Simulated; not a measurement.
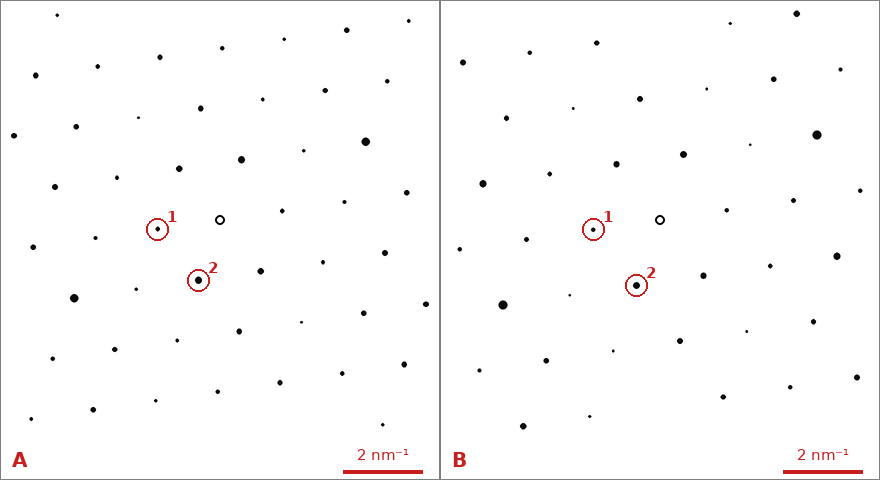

Kinematic electron diffraction patterns (120 kV, B = 0.5 Å², same scale) along [010] of the run's own cell, for the start and the end of one relaxation of MoBr5 with the program, DFT, PAW plane waves, pbe. k mesh 3×2×3. The start is a generated model structure, and the relaxation ends in the nearest stationary point of its symmetry, not necessarily the ground state. Spot 1 is -1 0 0 and spot 2 is 0 0 1 in both.

Start structure:

```
CELL_PARAMETERS angstrom
4.05204 -0.93520 5.55957
-3.07791 9.01552 0.00000
-3.01910 -0.93520 5.55957
ATOMIC_POSITIONS crystal
Mo 0.71329 0.71659 0.89777
Mo 0.28671 0.28341 0.10223
Br 0.30660 0.54412 0.25040
Br 0.69340 0.45588 0.74960
Br 0.86560 0.64142 0.12690
Br 0.13440 0.35858 0.87310
Br 0.49810 0.73710 0.70310
Br 0.50190 0.26290 0.29690
Br 0.07570 0.83926 0.56510
Br 0.92430 0.16074 0.43490
Br 0.68880 0.93418 0.06620
Br 0.31120 0.06582 0.93380
```

Q: Which pattern belongs to the start structure, and which to the relaxed one?

A: B is the start: its cell gives d(1) = 5.818 Å, d(2) = 5.648 Å and an angle of 62.0°. A is the relaxed structure, with d(1) = 6.247 Å (+7.4 %), d(2) = 6.139 Å (+8.7 %) and 62.1°.

Q: Name reflections whose intensity changes strongly on relaxation.

A: 1 0 3 comes into sight; 2 0 0 goes from 11 to 1.8 % of the strongest spot; 3 0 1 goes from 43 to 24 % of the strongest spot.

Q: What did the relaxation do to the structure and the energy?

A: The volume changed by +21.5 % to 35.88 Å³ an atom; with the mean shift removed, the atoms moved by up to 0.18 Å relative to the cell (Br most); the space group stayed P-1 (No. 2); the free energy fell by 44 meV an atom. Relaxed cell: a = 7.521 Å, b = 9.922 Å, c = 6.947 Å, α = 90.45°, β = 63.73°, γ = 109.97°.

The run behind this (12 atoms in its input) took 2 min (wall time) on 2 threads of Arm Neoverse V1, with a peak memory of 0.78 GiB. Launch command: `dft run input.yaml --threads 2 --pin off --max-ram 2560MiB --backend cpu --events-out ev --progress --plain --runs-dir out`. The host was shared with other jobs. The program was a development build.
